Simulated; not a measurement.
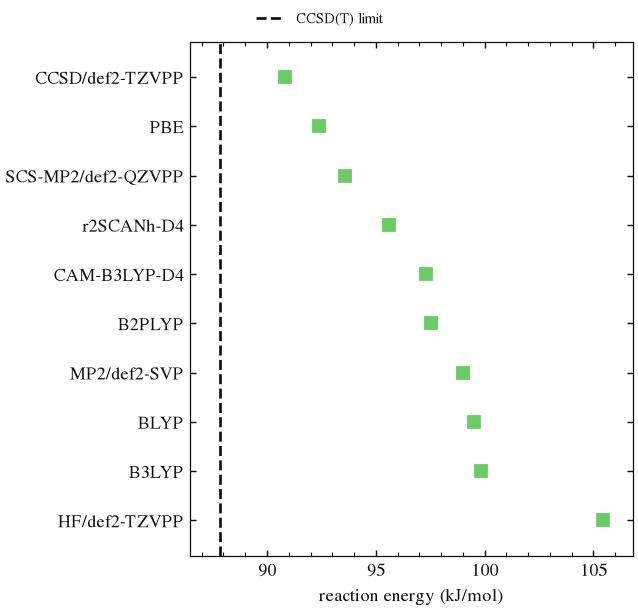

Electronic reaction energy of CH₅GeNO (C[O][Ge][NH2]) [singlet] + C₂H₆ (CC) → C₃H₈GeO (C[CH2][Ge][O]C) [singlet] + NH₃ (N) (SMILES in brackets) at several levels (functionals in def2-TZVPP unless a basis is named), isolated molecules at PBE0-D4 triple-zeta geometries, minima by their frequencies, no zero-point or thermal terms. The line is frozen-core CCSD(T) at the basis limit (MP2 extrapolated from triple and quadruple zeta, plus CCSD(T) less MP2 in a smaller set). B2PLYP holds a correlation term that converges slowly with the basis, so part of the distance to the limit is basis error. No dispersion term is added to PBE, B2PLYP, BLYP and B3LYP. The distance of CCSD/def2-TZVPP, SCS-MP2/def2-QZVPP and MP2/def2-SVP to the limit includes basis error.

What range do the values span, the line included?

From 87.9 kJ/mol (CCSD(T) limit) to 105.4 kJ/mol (HF/def2-TZVPP).

Give the values.

```
             level  kJ/mol  less CCSD(T) limit
   CCSD/def2-TZVPP    90.8                 3.0
               PBE    92.4                 4.5
SCS-MP2/def2-QZVPP    93.6                 5.7
        r2SCANh-D4    95.6                 7.8
      CAM-B3LYP-D4    97.3                 9.5
            B2PLYP    97.5                 9.7
      MP2/def2-SVP    99.0                11.1
              BLYP    99.5                11.6
             B3LYP    99.8                12.0
     HF/def2-TZVPP   105.4                17.6
     CCSD(T) limit    87.9                 0.0
```

Note: no scalar relativity up to krypton; outer-core shells are correlated without core-valence functions, which makes the correlated values less sure; one conformer of each flexible molecule.
